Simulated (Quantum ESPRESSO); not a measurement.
# Carrying a functional's shift from two faces of V to a third

Method. Quantum ESPRESSO 7.5 (pw.x, pp.x), PseudoDojo norm-conserving files, cold smearing of 0.02 Ry; slabs at the tabulated lattice constant, relaxed under PBE by pw.x; both functionals on the same atoms. Work functions in eV.

```
 face  area an atom (Å²)    PBE       LDA
(110)               6.45  4.734     4.955
(100)               9.12  3.693     3.964
(111)              15.80  3.743  withheld
```

**Question.** What does LDA give for (111)?

**Worked estimate.** The shifts from PBE are 4.955 − 4.734 = +0.221 eV and 3.964 − 3.693 = +0.271 eV, +0.246 eV in the mean. A rigid shift gives 3.743 + (+0.246) = 3.989 eV.

What the calculation gave: 4.003 eV; the estimate misses by −0.014 eV. The shift depends somewhat on the face.

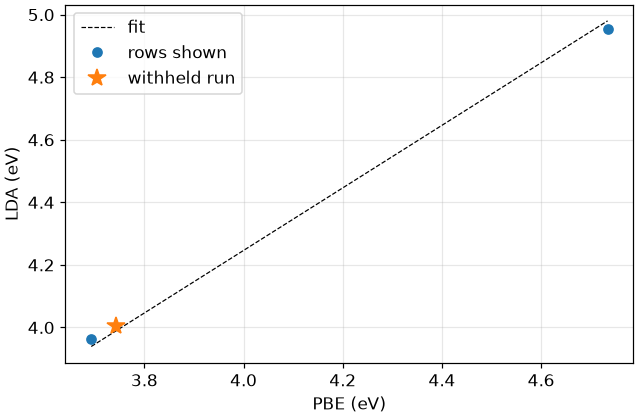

The rows shown, the fit and the withheld run.

**Limits.** Thin, unreconstructed slabs; thickness and mesh leave some 0.05 to 0.1 eV open, which largely cancels in the shift.

Measured cost of this study's runs, whether or not they are used above (V), all on 4 MPI ranks of AMD EPYC 7571, shared host:

| program | run | level | atoms | k-mesh | cutoff | wall time |
| --- | --- | --- | --- | --- | --- | --- |
| Quantum ESPRESSO's pw.x | SCF | PBE | 7 | 12×12×1 | 76 Ry | 18 min |
| Quantum ESPRESSO's pp.x | post-processing | PBE | 7 | – | – | 2 s |
| Quantum ESPRESSO's pw.x | SCF | LDA | 7 | 12×12×1 | 76 Ry | 18 min |
| Quantum ESPRESSO's pp.x | post-processing | LDA | 7 | – | – | 2.1 s |
| Quantum ESPRESSO's pw.x | SCF | PBE | 5 | 10×10×1 | 76 Ry | 6.3 min |
| Quantum ESPRESSO's pp.x | post-processing | PBE | 5 | – | – | 2.4 s |
| Quantum ESPRESSO's pw.x | SCF | LDA | 5 | 10×10×1 | 76 Ry | 8.2 min |
| Quantum ESPRESSO's pp.x | post-processing | LDA | 5 | – | – | 2.1 s |
| Quantum ESPRESSO's pw.x | SCF | PBE | 9 | 6×6×1 | 76 Ry | 15 min |
| Quantum ESPRESSO's pp.x | post-processing | PBE | 9 | – | – | 3 s |
| Quantum ESPRESSO's pw.x | SCF | LDA | 9 | 6×6×1 | 76 Ry | 13 min |
| Quantum ESPRESSO's pp.x | post-processing | LDA | 9 | – | – | 2.2 s |

Each time is that of one step. Some steps read the files of earlier runs, which need not all be listed here.

[Logs are printed without paths, hosts, clocks, repeated set-up lines and the standing remarks that a program may print on its own settings, such as how far it seeks lower states.]
